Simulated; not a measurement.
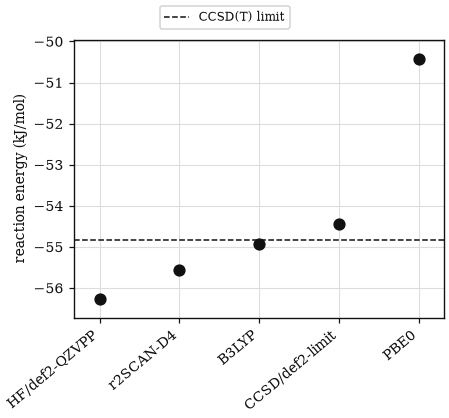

Electronic reaction energy of CH₄FNOSi (OC1(F)N[SiH2]1) → CH₄FNOSi (NC1(F)O[SiH2]1) (SMILES in brackets) at several levels (functionals in def2-TZVPP unless a basis is named), isolated molecules at PBE0-D4 triple-zeta geometries, minima by their frequencies, no zero-point or thermal terms. The line is frozen-core CCSD(T) at the basis limit (MP2 extrapolated from triple and quadruple zeta, plus CCSD(T) less MP2 in a smaller set). No dispersion term is added to B3LYP and PBE0.

### What do zero-point energy and temperature add?

Zero-point change 3.4 kJ/mol; at 298.15 K and 1 bar the CCSD(T) limit plus thermal terms gives an enthalpy of reaction of −52.0 and a free energy of −51.1 kJ/mol (harmonic PBE0-D4 modes, ideal gas).

### What range do the values span, the line included?

From −56.3 kJ/mol (HF/def2-QZVPP) to −50.4 kJ/mol (PBE0).
